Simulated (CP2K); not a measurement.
# NEXAFS of methanesulfonic acid from linear-response TDDFT, part 2 of 2

Wanted: line positions and strengths at the C K edge of methanesulfonic acid.

CP2K 2026.2; core excitations of methanesulfonic acid by linear-response TDDFT with core-valence separation.

So far. Step 4 (GW2X correction, C K edge): Against PBEh(45%) in aug-cc-pVDZ, the leading line moves by +6.22 eV, to 290.75 eV. Step 5 (Another functional, C K edge): Against PBEh(45%) in aug-cc-pVDZ, the leading line moves by +2.05 eV, to 286.58 eV; the strength of C1's goes from 0.0475 to 0.0517. The next line of C1 over the strength cut lies 0.43 eV higher, against 0.98.

## (6) Another basis, C K edge

Level of this step: core excitations by linear-response TDDFT with core-valence separation, all-electron GAPW, PBEh(45%) (CP2K).

Changed: basis from aug-cc-pVDZ to pc-1.

File run.inp:

```
&GLOBAL
  PROJECT mol
  RUN_TYPE ENERGY
  PRINT_LEVEL LOW
  PREFERRED_DIAG_LIBRARY SCALAPACK
&END GLOBAL
&FORCE_EVAL
  &DFT
    BASIS_SET_FILE_NAME EMSL_BASIS_SETS
    POTENTIAL_FILE_NAME POTENTIAL
    AUTO_BASIS RI_XAS MEDIUM
    CHARGE 0
    &MGRID
      CUTOFF 300
      REL_CUTOFF 50
      NGRIDS 5
    &END MGRID
    &QS
      METHOD GAPW
    &END QS
    &POISSON
      PERIODIC NONE
      PSOLVER WAVELET
    &END POISSON
    &SCF
      SCF_GUESS ATOMIC
      EPS_SCF 1.0E-07
      MAX_SCF 60
    &END SCF
    &XC
      &XC_FUNCTIONAL
        &HYB_GGA_XC_PBEH
          _BETA 0.45
        &END HYB_GGA_XC_PBEH
      &END XC_FUNCTIONAL
      &HF
        FRACTION 0.45
        &MEMORY
          MAX_MEMORY 3600
        &END MEMORY
      &END HF
    &END XC
    &XAS_TDP
      &DONOR_STATES
        DEFINE_EXCITED BY_INDEX
        ATOM_LIST 1
        STATE_TYPES 1s
        N_SEARCH 9
        LOCALIZE
      &END DONOR_STATES
      TAMM_DANCOFF T
      N_EXCITED 30
      GRID C 150 200
      &KERNEL
        RI_REGION 3
        &XC_FUNCTIONAL
          &HYB_GGA_XC_PBEH
            _BETA 0.45
          &END HYB_GGA_XC_PBEH
        &END XC_FUNCTIONAL
        &EXACT_EXCHANGE
          FRACTION 0.45
        &END EXACT_EXCHANGE
      &END KERNEL
    &END XAS_TDP
    &LOCALIZE
    &END LOCALIZE
  &END DFT
  &SUBSYS
    &CELL
      ABC 12 12 12
      PERIODIC NONE
    &END CELL
    &TOPOLOGY
      &CENTER_COORDINATES
      &END CENTER_COORDINATES
    &END TOPOLOGY
    &COORD
      C     1.113741   -0.039577   -0.101404
      S    -0.578796    0.453008    0.160758
      O    -1.373681   -0.711862   -0.648086
      O    -0.820030    1.677823   -0.553162
      O    -0.912222    0.302480    1.559749
      H     1.278807   -1.016076    0.365647
      H     1.742341    0.723787    0.371774
      H     1.303161   -0.076948   -1.179397
      H    -1.753321   -1.312636    0.024120
    &END COORD
    &KIND C
      BASIS_SET pc-1
      POTENTIAL ALL
    &END KIND
    &KIND S
      BASIS_SET pc-1
      POTENTIAL ALL
    &END KIND
    &KIND O
      BASIS_SET pc-1
      POTENTIAL ALL
    &END KIND
    &KIND H
      BASIS_SET pc-1
      POTENTIAL ALL
    &END KIND
  &END SUBSYS
&END FORCE_EVAL
```

Started as:

```
$ OMP_NUM_THREADS=2 cp2k.psmp -i run.inp -o run.out
```

Numbers of over 12 decimals in the logs are rounded to 6 here.

Output:

```text
 [... SCF ...]
 Total energy:                                              -663.857087
 [...]
  # Start of calculations for donor state of type 1s for atom   1 of kind C
    The following localized MO(s) have been associated with the donor state(s)
    based on the overlap with the components of a minimal STO basis:
                                             Spin   MO index     overlap(sum)
                                                1          5          0.99886
    The next best overlap for spin 1 is 0.00000 for MO with index    1
    Mulliken population analysis retricted to the associated MO(s) yields:
                                                  Spin  MO index     charge
                                                     1         5      0.999
    Calculations done:
    First singlet XAS excitation energy (eV):                284.264022
  !===========================================================================!
  !     End of TDDFPT driven X-rays absorption spectroscopy calculations      !
  !===========================================================================!
 ENERGY| Total FORCE_EVAL ( QS ) energy [hartree]           -663.857087
```

Run time: 31 s. Hardware: 2 threads of Arm Neoverse V2, shared host; peak memory 1.1 GiB.

Against PBEh(45%) in aug-cc-pVDZ, the leading line moves by -0.27 eV, to 284.26 eV; the strength of C1's goes from 0.0475 to 0.0535.

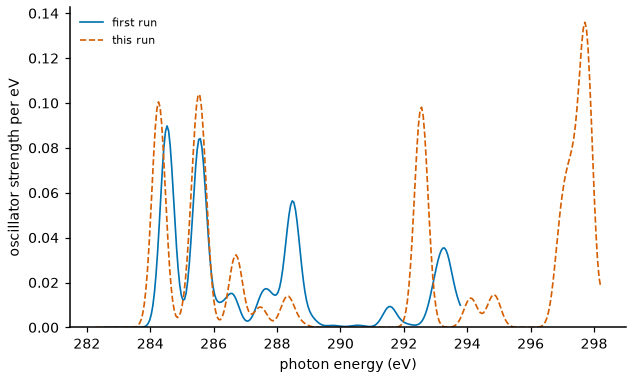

This run beside the first.

## (7) Another input, C K edge

In this try the input is made faulty on purpose, to show what that does.

File run.inp:

```
&GLOBAL
  PROJECT mol
  RUN_TYPE ENERGY
  PRINT_LEVEL LOW
  PREFERRED_DIAG_LIBRARY SCALAPACK
&END GLOBAL
&FORCE_EVAL
  &DFT
    BASIS_SET_FILE_NAME EMSL_BASIS_SETS
    POTENTIAL_FILE_NAME POTENTIAL
    AUTO_BASIS RI_XAS MEDIUM
    CHARGE 0
    &MGRID
      CUTOFF 300
      REL_CUTOFF 50
      NGRIDS 5
    &END MGRID
    &QS
      METHOD GAPW
    &END QS
    &POISSON
      PERIODIC NONE
      PSOLVER WAVELET
    &END POISSON
    &SCF
      SCF_GUESS RESTART
      EPS_SCF 1.0E-07
      MAX_SCF 60
    &END SCF
    &XC
      &XC_FUNCTIONAL
        &HYB_GGA_XC_PBEH
          _BETA 0.45
        &END HYB_GGA_XC_PBEH
      &END XC_FUNCTIONAL
      &HF
        FRACTION 0.45
        &MEMORY
          MAX_MEMORY 3600
        &END MEMORY
      &END HF
    &END XC
    &XAS_TDP
      &DONOR_STATES
        DEFINE_EXCITED BY_INDEX
        ATOM_LIST 1
        STATE_TYPES 1s
        N_SEARCH 9
        LOCALIZE
      &END DONOR_STATES
      TAMM_DANCOFF T
      N_EXCITED 2
      GRID C 150 200
      &KERNEL
        RI_REGION 3
        &XC_FUNCTIONAL
          &HYB_GGA_XC_PBEH
            _BETA 0.45
          &END HYB_GGA_XC_PBEH
        &END XC_FUNCTIONAL
        &EXACT_EXCHANGE
          FRACTION 0.45
        &END EXACT_EXCHANGE
      &END KERNEL
    &END XAS_TDP
    &LOCALIZE
    &END LOCALIZE
  &END DFT
  &SUBSYS
    &CELL
      ABC 12 12 12
      PERIODIC NONE
    &END CELL
    &TOPOLOGY
      &CENTER_COORDINATES
      &END CENTER_COORDINATES
    &END TOPOLOGY
    &COORD
      C     1.113741   -0.039577   -0.101404
      S    -0.578796    0.453008    0.160758
      O    -1.373681   -0.711862   -0.648086
      O    -0.820030    1.677823   -0.553162
      O    -0.912222    0.302480    1.559749
      H     1.278807   -1.016076    0.365647
      H     1.742341    0.723787    0.371774
      H     1.303161   -0.076948   -1.179397
      H    -1.753321   -1.312636    0.024120
    &END COORD
    &KIND C
      BASIS_SET aug-cc-pVDZ
      POTENTIAL ALL
    &END KIND
    &KIND S
      BASIS_SET aug-cc-pVDZ
      POTENTIAL ALL
    &END KIND
    &KIND O
      BASIS_SET aug-cc-pVDZ
      POTENTIAL ALL
    &END KIND
    &KIND H
      BASIS_SET aug-cc-pVDZ
      POTENTIAL ALL
    &END KIND
  &END SUBSYS
&END FORCE_EVAL
```

Output:

```text
 [... SCF ...]
 Total energy:                                              -663.965881
 [...]
  # Start of calculations for donor state of type 1s for atom   1 of kind C
    The following localized MO(s) have been associated with the donor state(s)
    based on the overlap with the components of a minimal STO basis:
                                             Spin   MO index     overlap(sum)
                                                1          5          0.99270
    The next best overlap for spin 1 is 0.00000 for MO with index    1
    Mulliken population analysis retricted to the associated MO(s) yields:
                                                  Spin  MO index     charge
                                                     1         5      0.993
    Calculations done:
    First singlet XAS excitation energy (eV):                284.528860
  !===========================================================================!
  !     End of TDDFPT driven X-rays absorption spectroscopy calculations      !
  !===========================================================================!
 ENERGY| Total FORCE_EVAL ( QS ) energy [hartree]           -663.965881
```

The job ended after 16 s (2 threads; peak memory 1.5 GiB; 27 s of CPU time).

The input has a fault: far too few excited states. Against PBEh(45%) in aug-cc-pVDZ, the leading lines stay where they were.

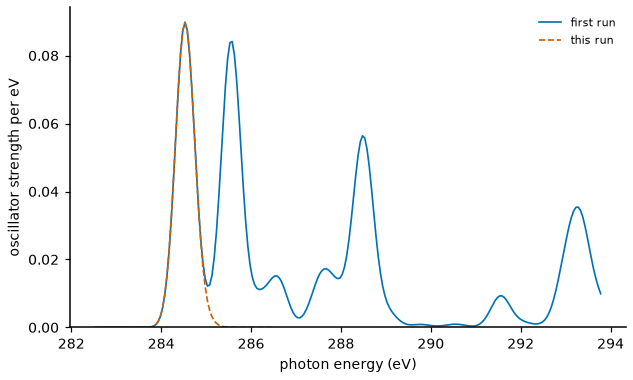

This run beside the first.

## (8) The C K edge level by level

```csv
level,exact exchange (%),C1 (eV)
PBEh(45%),45,284.53
BHandHLYP,50,286.58
PBEh(45%) + GW2X,45,290.75
```

Leading lines.

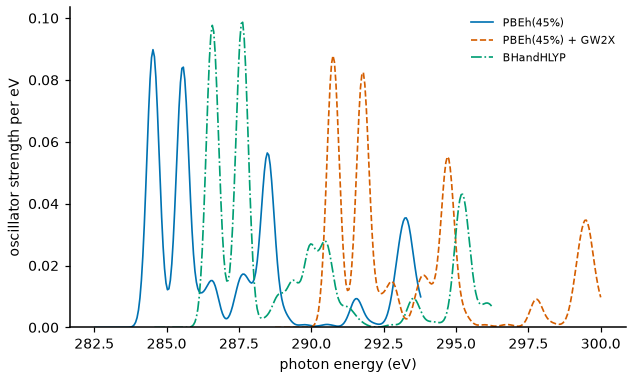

The spectrum at each level.

## (9) Summary of results

- C 1s ionisation energy, PBEh(45%) + GW2X: C1 293.70 eV
- C K edge, leading lines, PBEh(45%) + GW2X: C1 290.75 eV

**Reading.** At the C K edge the leading line of C1 moves from 284.5 eV (PBEh(45%)) to 286.6 eV (BHandHLYP); with GW2X it lies at 290.8 eV (PBEh(45%)). Lines are vertical, at one geometry, with no vibrational structure. GW2X ionisation energies and lines can be off by 1 to 2 eV either way, and a good line position may hide errors that cancel. These values hold no scalar relativity, about 0.1 eV for C 1s. Rydberg lines, and the discretised continuum above threshold, depend on the basis and the box.

[Banner, clock and machine lines of the logs are left out without a mark of their own.]

[Logs are printed without paths, hosts, clocks, repeated set-up lines and the standing remarks that a program may print on its own settings, such as how far it seeks lower states.]

[Hosts, paths, dates, database ids (printed as entryN), source tags and the programs' standing remarks are cut or masked in the printed files.]
